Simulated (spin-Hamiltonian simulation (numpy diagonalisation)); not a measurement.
# EPR of a phosphorus-centred radical as the crystal turns

Each point is a computed resonance of a phosphorus-centred radical at 9.5 GHz for one direction of the field in the zy plane. Spin S = 1/2; g = 1.9969, 2.0020 and 2.0014 along x, y and z; A⊥(³¹P) = −15.4 MHz and A∥(³¹P) = 493 MHz.

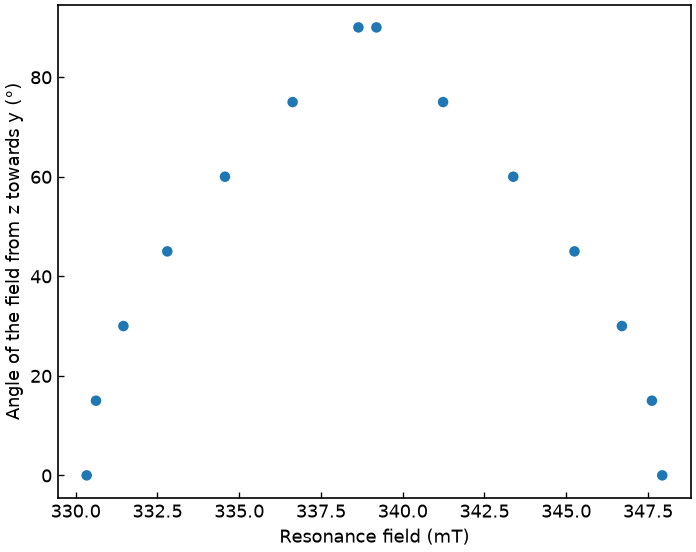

The ³¹P nucleus, with spin 1/2, splits the resonance into two. With the field along z the lines run from 330.3 to 347.9 mT, so |A| = g μ_B ΔB/h = 493 MHz for a mean step of 17.60 mT. With the field along y the lines run from 338.6 to 339.2 mT, so |A| = g μ_B ΔB/h = 15.4 MHz for a mean step of 0.55 mT.
